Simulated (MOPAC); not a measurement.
# BSiNH₄Cl: frequency calculation (part 1 of 2)

The run: frequency calculation of BSiNH₄Cl, multiplicity 2, SMILES B[N][SiH2]Cl. Method and program: AM1, ROHF, COSMO solvent dmso (MOPAC 23.2.5).

The geometry was optimised with AM1.

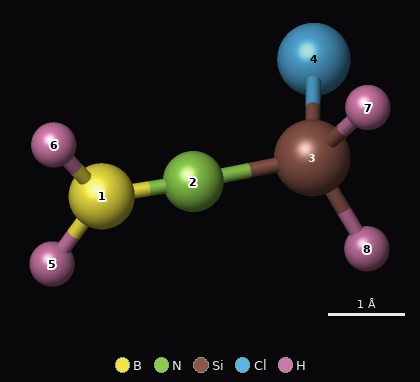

*The structure as given in the input (ball-and-stick view, seen at a tilt; atoms are numbered from 1 in the order of the input).*

**Input file (input.mop)**
```
am1 force rhf doublet eps=46.8 let thermo aux(precision=6) t=10m threads=1
BClH4NSi charge 0

B     -0.619911 +1     1.544958 +1     0.099546 +1
N     -0.109345 +1     0.398226 +1     0.088585 +1
Si     0.514540 +1    -1.137013 +1     0.007874 +1
Cl    -0.507400 +1    -2.207880 +1    -1.487594 +1
H     -1.568136 +1     1.849498 +1     0.787208 +1
H     -0.211190 +1     2.467856 +1    -0.568313 +1
H      1.927648 +1    -1.145387 +1    -0.359047 +1
H      0.339798 +1    -1.877547 +1     1.253808 +1
```

Launched with:
```bash
mopac input.mop
```

**Output**
```
MOPAC v23.2.5
AM1 CALCULATION RESULTS

 *  AM1        - The AM1 Hamiltonian to be used
 *  DOUBLET    - SPIN STATE DEFINED AS A DOUBLET
 *  RHF        - RESTRICTED HARTREE-FOCK CALCULATION
 *  EPS=46.8   - USE COSMO IMPLICIT SOLVATION MODEL
 *  LET        - OVERRIDE SOME SAFETY CHECKS
 *  FORCE      - FORCE CALCULATION SPECIFIED
 *  THREADS=1  - MULTI-THREADING NOT USED
 *  AUX        - OUTPUT AUXILIARY INFORMATION
 *  THERMO     - THERMODYNAMIC QUANTITIES TO BE CALCULATED
am1 force rhf doublet eps=46.8 let thermo aux(precision=6) t=10m threads=1
 BClH4NSi charge 0

   ATOM   CHEMICAL          X               Y               Z
  NUMBER   SYMBOL      (ANGSTROMS)     (ANGSTROMS)     (ANGSTROMS)

     1       B         -0.61991100  *   1.54495800  *   0.09954600  *
     2       N         -0.10934500  *   0.39822600  *   0.08858500  *
     3      Si          0.51454000  *  -1.13701300  *   0.00787400  *
     4      Cl         -0.50740000  *  -2.20788000  *  -1.48759400  *
     5       H         -1.56813600  *   1.84949800  *   0.78720800  *
     6       H         -0.21119000  *   2.46785600  *  -0.56831300  *
     7       H          1.92764800  *  -1.14538700  *  -0.35904700  *
     8       H          0.33979800  *  -1.87754700  *   1.25380800  *

          CARTESIAN COORDINATES

    NO.       ATOM           X           Y           Z

     1         B         -0.6199      1.5450      0.0995
     2         N         -0.1093      0.3982      0.0886
     3        Si          0.5145     -1.1370      0.0079
     4        Cl         -0.5074     -2.2079     -1.4876
     5         H         -1.5681      1.8495      0.7872
     6         H         -0.2112      2.4679     -0.5683
     7         H          1.9276     -1.1454     -0.3590
     8         H          0.3398     -1.8775      1.2538

           Empirical Formula: H4 N B Si Cl  =     8 atoms

      MOLECULAR POINT GROUP   :   Cs

 DOUBLET STATE CALCULATION

      THERE ARE   11 DOUBLY FILLED LEVELS

      RHF CALCULATION, NO. OF DOUBLY OCCUPIED LEVELS = 11

                       NO. OF SINGLY OCCUPIED LEVELS =    1

          HEAT OF FORMATION =     -37.221424 KCALS/MOLE

          CARTESIAN COORDINATE DERIVATIVES

   NUMBER  ATOM         X            Y            Z

     1       B     -0.052059     0.057635     0.036188
     2       N      0.073555     0.087876    -0.079085
     3      Si     -0.135355    -0.014425    -0.105093
     4      Cl      0.051680    -0.103380     0.058094
     5       H     -0.015024     0.044314    -0.076625
     6       H     -0.060341     0.020129     0.094713
     7       H      0.060210    -0.023188     0.043347
     8       H      0.077278    -0.069013     0.028461

 DIPOLE           X         Y         Z       TOTAL
 POINT-CHG.    -1.218    -2.665     0.141     2.933
 HYBRID        -0.456     0.093    -0.005     0.465
 SUM           -1.673    -2.572     0.136     3.071

          GRADIENT NORM =   0.33421

          MOLECULAR WEIGHT =   92.39

          ROTATIONAL CONSTANTS IN CM(-1)

          A =    0.35355952   B =    0.08074715   C =    0.06834529

           PRINCIPAL MOMENTS OF INERTIA IN UNITS OF 10**(-40)*GRAM-CM**2

          A =       79.1741   B =      346.6717   C =      409.5784

          ORIENTATION OF MOLECULE IN FORCE CALCULATION

    NO.       ATOM         X         Y         Z

     1          B      -2.4759   -0.8230    0.0416
     2          N      -1.2206   -0.8230    0.0416
     3         Si       0.4363   -0.7373    0.0416
     4         Cl       1.0120    1.2836   -0.0688
     5          H      -3.1457   -0.8779   -0.9649
     6          H      -3.1469   -0.7785    1.0478
     7          H       1.0219   -1.2758    1.2657
     8          H       1.0309   -1.4107   -1.1092

    FIRST DERIVATIVES WILL BE USED IN THE CALCULATION OF SECOND DERIVATIVES

          ESTIMATED TIME TO COMPLETE CALCULATION =        0.75 SECONDS

    FOR POINT-GROUP Cs   THERE ARE   2 UNIQUE SYMMETRY FUNCTIONS.

 STEP:   1 TIME =     0.03 SECS, INTEGRAL =      0.03 TIME LEFT:    599.95
 STEP:   2 TIME =     0.02 SECS, INTEGRAL =      0.05 TIME LEFT:    599.93
 STEP:   3 TIME =     0.03 SECS, INTEGRAL =      0.09 TIME LEFT:    599.90
 STEP:   4 TIME =     0.02 SECS, INTEGRAL =      0.11 TIME LEFT:    599.88
 STEP:   5 TIME =     0.03 SECS, INTEGRAL =      0.14 TIME LEFT:    599.84
 STEP:   6 TIME =     0.02 SECS, INTEGRAL =      0.16 TIME LEFT:    599.82
 STEP:   7 TIME =     0.03 SECS, INTEGRAL =      0.20 TIME LEFT:    599.79
 STEP:   8 TIME =     0.02 SECS, INTEGRAL =      0.22 TIME LEFT:    599.77
 STEP:   9 TIME =     0.03 SECS, INTEGRAL =      0.25 TIME LEFT:    599.73
 STEP:  10 TIME =     0.02 SECS, INTEGRAL =      0.27 TIME LEFT:    599.71
 STEP:  11 TIME =     0.02 SECS, INTEGRAL =      0.30 TIME LEFT:    599.69
 STEP:  12 TIME =     0.03 SECS, INTEGRAL =      0.33 TIME LEFT:    599.66
 STEP:  13 TIME =     0.02 SECS, INTEGRAL =      0.35 TIME LEFT:    599.63
 STEP:  14 TIME =     0.03 SECS, INTEGRAL =      0.38 TIME LEFT:    599.60
 STEP:  15 TIME =     0.02 SECS, INTEGRAL =      0.41 TIME LEFT:    599.58
 STEP:  16                       INTEGRAL =      0.41 TIME LEFT:    599.58
 STEP:  17                       INTEGRAL =      0.41 TIME LEFT:    599.58
 STEP:  18                       INTEGRAL =      0.41 TIME LEFT:    599.58
 STEP:  19 TIME =     0.03 SECS, INTEGRAL =      0.44 TIME LEFT:    599.55
 STEP:  20 TIME =     0.02 SECS, INTEGRAL =      0.46 TIME LEFT:    599.52
 STEP:  21 TIME =     0.02 SECS, INTEGRAL =      0.48 TIME LEFT:    599.50
 STEP:  22                       INTEGRAL =      0.48 TIME LEFT:    599.50
 STEP:  23                       INTEGRAL =      0.48 TIME LEFT:    599.50
 STEP:  24                       INTEGRAL =      0.48 TIME LEFT:    599.50

(To convert to Hartree/Bohr^2, multiply by (10^(-21) x N x a0^2)/(4.184 x 627.51) =  0.0642)

           FORCE MATRIX IN MILLIDYNES/ANGSTROM

                  B  1       N  2      Si  3      Cl  4       H  5       H  6
 ------------------------------------------------------------------------------
     B    1  13.207897
     N    2   9.133328  15.907722
    Si    3   0.284937   4.719780   8.239102
    Cl    4   0.044900   0.434506   1.040341   1.607112
     H    5   4.478614   0.792286   0.132756   0.011347   5.254315
     H    6   4.477896   0.787496   0.134272   0.011172   0.444357   5.254315
     H    7   0.047068   0.300192   2.659484   0.214974   0.011726   0.020636
     H    8   0.049648   0.285451   2.680948   0.207097   0.021529   0.012163

                  H  7       H  8
 ------------------------------
     H    7   2.943828
     H    8   0.170275   2.943828

          HEAT OF FORMATION =     -37.221424 KCALS/MOLE

          ZERO POINT ENERGY      28.144 KCAL/MOL

           NORMAL COORDINATE ANALYSIS (Total motion = 1 Angstrom)

   Root No.       1         2         3         4         5         6         7         8

                 1 A'      1 A"      2 A"      2 A'      3 A'      3 A"      4 A"      5 A"

                 127.7     189.5     247.0     302.6     390.5     506.4     593.6     696.0

           1    0.0490    0.0001   -0.0000    0.0340    0.0275    0.0001   -0.0001   -0.0000
           2    0.1507   -0.0029    0.0003   -0.0509    0.0285   -0.0020    0.0040    0.0013
           3   -0.0082   -0.0516    0.0058    0.0028   -0.0015   -0.0364    0.0722    0.0240
           4    0.0486   -0.0002    0.0000    0.0287    0.0256    0.0000    0.0001    0.0001
           5   -0.0340    0.0063   -0.0007    0.2509   -0.0912   -0.0010   -0.0029   -0.0025
           6    0.0020    0.1139   -0.0123   -0.0138    0.0051   -0.0178   -0.0521   -0.0445
           7    0.0485    0.0000    0.0000    0.0448    0.0160   -0.0001   -0.0000   -0.0000
           8   -0.0483   -0.0008   -0.0008   -0.0111    0.2284    0.0022    0.0010    0.0005
           9    0.0027   -0.0152   -0.0136    0.0008   -0.0126    0.0401    0.0173    0.0097
          10   -0.0790   -0.0000   -0.0000   -0.0578   -0.0342    0.0000    0.0000   -0.0000
          11   -0.0063   -0.0001    0.0007   -0.0593   -0.1662   -0.0005   -0.0003    0.0003
          12    0.0002   -0.0017    0.0129    0.0031    0.0091   -0.0094   -0.0059    0.0058
          13    0.0475    0.1593   -0.0337    0.0314    0.0329   -0.1425    0.2243    0.0680
          14    0.2405   -0.0448   -0.4337   -0.1869    0.0748    0.0010   -0.0351    0.0325
          15   -0.0118   -0.1603    0.0546    0.0117   -0.0064    0.0725   -0.1000   -0.0310
          16    0.0475   -0.1587    0.0336    0.0313    0.0330    0.1422   -0.2239   -0.0679
          17    0.2403    0.0268    0.4371   -0.1866    0.0750    0.0071    0.0237   -0.0358
          18   -0.0145   -0.1649    0.0065    0.0089   -0.0017    0.0727   -0.1042   -0.0274
          19    0.0661    0.1314    0.0258   -0.0209    0.0209    0.1576   -0.0264    0.2963
          20   -0.0278   -0.0576    0.0256   -0.0861    0.1454   -0.1985   -0.1686    0.2289
          21    0.0017   -0.1058   -0.0150   -0.0025   -0.0355   -0.1372   -0.0506   -0.0390
          22    0.0660   -0.1309   -0.0257   -0.0208    0.0208   -0.1571    0.0267   -0.2962
          23   -0.0277    0.0456   -0.0271   -0.0855    0.1485    0.1822    0.1620   -0.2319
          24    0.0015   -0.1120   -0.0122    0.0123    0.0192   -0.1588   -0.0687   -0.0147

   Root No.       9        10        11        12        13        14        15        16

                 4 A'      5 A'      6 A'      7 A'      8 A'      9 A'      6 A"     10 A'

                 770.4     783.2     827.6     904.5     932.5    1757.1    2246.4    2251.5

           1   -0.0241   -0.1649    0.0175   -0.0473    0.0015   -0.2489   -0.0000    0.0018
           2   -0.0008    0.0007    0.0001   -0.0025   -0.1166   -0.0015   -0.0000   -0.0000
           3   -0.0000   -0.0004    0.0000    0.0001    0.0064   -0.0002   -0.0001   -0.0001
           4   -0.0167   -0.1032    0.0040   -0.0032   -0.0011    0.2799    0.0000   -0.0034
           5    0.0168   -0.0142    0.0055    0.0033    0.0267    0.0052   -0.0001    0.0009
           6   -0.0010    0.0006   -0.0003   -0.0002   -0.0015    0.0003   -0.0017   -0.0001
           7    0.0021    0.1190   -0.0275   -0.0081    0.0011   -0.0272    0.0000   -0.0133
           8   -0.0198    0.0125    0.0067   -0.0005    0.0013    0.0004   -0.0015    0.0129
           9    0.0011   -0.0005   -0.0004   -0.0000   -0.0001   -0.0002   -0.0264   -0.0007
          10    0.0015   -0.0000    0.0014    0.0001   -0.0000   -0.0010    0.0000    0.0000
          11   -0.0099    0.0037    0.0010   -0.0002    0.0001   -0.0012   -0.0000    0.0006
          12    0.0006   -0.0002   -0.0001    0.0000   -0.0000    0.0001   -0.0003   -0.0001
          13   -0.0415   -0.1303   -0.0549    0.3242   -0.0112   -0.1969    0.0006    0.0004
          14   -0.0039   -0.0007    0.0004   -0.0034    0.4219    0.0004   -0.0007   -0.0000
          15    0.0105   -0.0165    0.0420   -0.2270   -0.0161   -0.0217    0.0003   -0.0012
          16   -0.0415   -0.1304   -0.0548    0.3233   -0.0112   -0.1968   -0.0006    0.0003
          17   -0.0050    0.0011   -0.0043    0.0217    0.4211    0.0026    0.0007    0.0002
          18   -0.0102    0.0160   -0.0420    0.2273   -0.0305    0.0213    0.0002    0.0010
          19    0.2309    0.0735    0.2934    0.0625   -0.0042   -0.0153    0.2058    0.1982
          20    0.3458   -0.1472   -0.1609   -0.0108   -0.0026   -0.0131   -0.1851   -0.1733
          21    0.0440   -0.0515   -0.2258   -0.0384    0.0003    0.0112    0.3980    0.4093
          22    0.2311    0.0732    0.2925    0.0623   -0.0042   -0.0155   -0.2073    0.1998
          23    0.3389   -0.1406   -0.1350   -0.0064   -0.0026   -0.0141    0.2278   -0.2175
          24   -0.0809    0.0677    0.2433    0.0394    0.0000   -0.0101    0.3743   -0.3868

   Root No.      17        18

                 7 A"     11 A'

                3079.4    3081.4

           1    0.0002   -0.0443
           2   -0.0036   -0.0002
           3   -0.0652   -0.0002
           4    0.0000   -0.0009
           5   -0.0001    0.0002
           6   -0.0024   -0.0000
           7    0.0000   -0.0006
           8   -0.0000   -0.0000
           9   -0.0004    0.0001
          10   -0.0000    0.0001
          11    0.0000    0.0000
          12    0.0000   -0.0001
          13    0.2780    0.2484
          14    0.0210    0.0225
          15    0.3710    0.4046
          16   -0.2799    0.2493
          17    0.0200   -0.0220
          18    0.3708   -0.4032
          19   -0.0013    0.0020
          20    0.0001   -0.0004
          21   -0.0004    0.0005
          22    0.0013    0.0021
          23   -0.0001   -0.0006
          24   -0.0004   -0.0001

           MASS-WEIGHTED COORDINATE ANALYSIS (NORMAL COORDINATES)

   Root No.       1         2         3         4         5         6         7         8

                 1 A'      1 A"      2 A"      2 A'      3 A'      3 A"      4 A"      5 A"

                 127.7     189.5     247.0     302.6     390.5     506.4     593.6     696.0

           1    0.1793    0.0006   -0.0001    0.0971    0.0550    0.0004   -0.0008   -0.0002
           2    0.5513   -0.0152    0.0017   -0.1451    0.0569   -0.0122    0.0242    0.0074
           3   -0.0300   -0.2721    0.0298    0.0081   -0.0030   -0.2234    0.4393    0.1362
           4    0.2024   -0.0013    0.0001    0.0931    0.0582    0.0002    0.0007    0.0006
           5   -0.1416    0.0377   -0.0040    0.8148   -0.2075   -0.0068   -0.0200   -0.0159
           6    0.0082    0.6835   -0.0721   -0.0448    0.0116   -0.1245   -0.3609   -0.2867
           7    0.2858    0.0003    0.0002    0.2059    0.0516   -0.0008   -0.0003   -0.0001
           8   -0.2850   -0.0071   -0.0063   -0.0512    0.7362    0.0219    0.0094    0.0049
           9    0.0160   -0.1295   -0.1137    0.0037   -0.0407    0.3974    0.1693    0.0882
          10   -0.5233   -0.0000   -0.0001   -0.2985   -0.1239    0.0003    0.0000   -0.0003
          11   -0.0419   -0.0008    0.0067   -0.3064   -0.6019   -0.0059   -0.0035    0.0034
          12    0.0015   -0.0167    0.1210    0.0159    0.0331   -0.1044   -0.0651    0.0591
          13    0.0530    0.2565   -0.0532    0.0273    0.0201   -0.2673    0.4165    0.1176
          14    0.2687   -0.0722   -0.6848   -0.1628    0.0457    0.0018   -0.0651    0.0562
          15   -0.0132   -0.2582    0.0861    0.0102   -0.0039    0.1361   -0.1858   -0.0535
          16    0.0531   -0.2555    0.0530    0.0272    0.0201    0.2668   -0.4157   -0.1174
          17    0.2685    0.0432    0.6902   -0.1626    0.0458    0.0134    0.0441   -0.0619
          18   -0.0162   -0.2655    0.0103    0.0078   -0.0010    0.1365   -0.1934   -0.0475
          19    0.0739    0.2115    0.0407   -0.0182    0.0128    0.2958   -0.0490    0.5125
          20   -0.0311   -0.0928    0.0404   -0.0750    0.0888   -0.3726   -0.3130    0.3959
          21    0.0019   -0.1703   -0.0237   -0.0022   -0.0217   -0.2574   -0.0939   -0.0675
          22    0.0738   -0.2108   -0.0406   -0.0181    0.0127   -0.2948    0.0495   -0.5123
          23   -0.0309    0.0734   -0.0428   -0.0745    0.0907    0.3418    0.3008   -0.4010
          24    0.0016   -0.1803   -0.0192    0.0107    0.0117   -0.2980   -0.1276   -0.0254

   Root No.       9        10        11        12        13        14        15        16

                 4 A'      5 A'      6 A'      7 A'      8 A'      9 A'      6 A"     10 A'

                 770.4     783.2     827.6     904.5     932.5    1757.1    2246.4    2251.5

           1   -0.1275   -0.5582    0.0952   -0.2618    0.0069   -0.5987   -0.0000    0.0083
           2   -0.0043    0.0024    0.0004   -0.0137   -0.5330   -0.0036   -0.0000   -0.0002
           3   -0.0001   -0.0012    0.0001    0.0003    0.0295   -0.0005   -0.0004   -0.0003
           4   -0.1005   -0.3975    0.0249   -0.0204   -0.0060    0.7663    0.0000   -0.0182
           5    0.1014   -0.0548    0.0341    0.0205    0.1389    0.0142   -0.0005    0.0047
           6   -0.0059    0.0023   -0.0018   -0.0012   -0.0077    0.0008   -0.0090   -0.0003
           7    0.0181    0.6495   -0.2417   -0.0719    0.0083   -0.1056    0.0004   -0.1010
           8   -0.1691    0.0683    0.0589   -0.0045    0.0096    0.0015   -0.0110    0.0978
           9    0.0094   -0.0025   -0.0037   -0.0002   -0.0005   -0.0006   -0.1995   -0.0051
          10    0.0140   -0.0001    0.0134    0.0015   -0.0001   -0.0046    0.0000    0.0000
          11   -0.0952    0.0224    0.0099   -0.0016    0.0012   -0.0053   -0.0002    0.0049
          12    0.0054   -0.0012   -0.0006    0.0004   -0.0001    0.0003   -0.0027   -0.0005
          13   -0.0672   -0.1347   -0.0913    0.5476   -0.0157   -0.1446    0.0008    0.0006
          14   -0.0063   -0.0007    0.0006   -0.0057    0.5890    0.0003   -0.0010   -0.0000
          15    0.0169   -0.0170    0.0698   -0.3835   -0.0225   -0.0160    0.0004   -0.0017
          16   -0.0672   -0.1348   -0.0911    0.5461   -0.0156   -0.1445   -0.0008    0.0005
          17   -0.0081    0.0011   -0.0071    0.0366    0.5879    0.0019    0.0010    0.0003
          18   -0.0165    0.0165   -0.0698    0.3839   -0.0426    0.0156    0.0003    0.0014
          19    0.3736    0.0759    0.4877    0.1056   -0.0059   -0.0112    0.2941    0.2850
          20    0.5595   -0.1522   -0.2675   -0.0182   -0.0037   -0.0096   -0.2646   -0.2492
          21    0.0712   -0.0532   -0.3753   -0.0648    0.0004    0.0082    0.5688    0.5887
          22    0.3740    0.0757    0.4862    0.1053   -0.0059   -0.0114   -0.2962    0.2874
          23    0.5483   -0.1454   -0.2244   -0.0108   -0.0037   -0.0104    0.3255   -0.3128
          24   -0.1309    0.0700    0.4045    0.0666    0.0001   -0.0075    0.5350   -0.5563

   Root No.      17        18

                 7 A"     11 A'

                3079.4    3081.4

           1    0.0009   -0.2113
           2   -0.0173   -0.0008
           3   -0.3092   -0.0009
           4    0.0001   -0.0047
           5   -0.0008    0.0011
           6   -0.0128   -0.0000
           7    0.0001   -0.0045
           8   -0.0001   -0.0003
           9   -0.0027    0.0007
          10   -0.0001    0.0005
          11    0.0001    0.0002
          12    0.0004   -0.0005
          13    0.4024    0.3615
          14    0.0303    0.0328
          15    0.5369    0.5888
          16   -0.4051    0.3628
          17    0.0289   -0.0320
          18    0.5366   -0.5867
          19   -0.0019    0.0029
          20    0.0001   -0.0006
          21   -0.0006    0.0008
          22    0.0019    0.0031
          23   -0.0001   -0.0009
          24   -0.0006   -0.0002

          DESCRIPTION OF VIBRATIONS

 VIBRATION          1    1A'         ATOM PAIR     ENERGY CONTRIBUTION    RADIAL
 FREQUENCY           127.75         B 1 -- N 2         +26.4% (289.1%)      0.1%
 TRANSITION DIPOLE   0.2583         B 1 -- H 6         +15.8% (223.6%)      5.2%
 TRAVEL (Ang.)       0.3340         B 1 -- H 5         +15.8% (223.6%)      4.9%
 REDUCED MASS        4.7324         N 2 -- Si3         +15.7% (222.8%)     20.9%
 EFFECTIVE MASS     84.4811         Si3 -- Cl4         +10.3% (181.0%)      0.0%
 FORCE CONSTANT      0.0455
```

Timing: the MOPAC run behind this (8 atoms in its input) took 0.55 s on one thread of Arm Neoverse N1. The host was shared with other jobs.
